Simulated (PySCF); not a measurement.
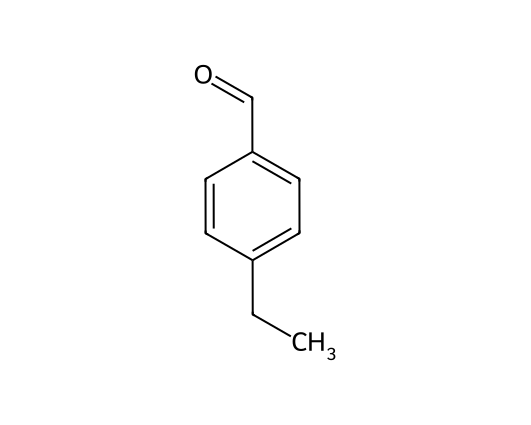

The picture comes from a calculation with PySCF.

Question: Write the SMILES.

Answer: CCc1ccc(C=O)cc1

Question: What is the molecular formula?

Answer: C9H10O.

Question: An optimisation with PBE0-D3(BJ)/def2-SVP gave a structure of which point group?

Answer: C1. Other conformers may differ.

The PBE0-D3(BJ)/def2-SVP geometry optimisation behind this (20 atoms in its input) took 2.9 min of wall time on one thread (processor not recorded).
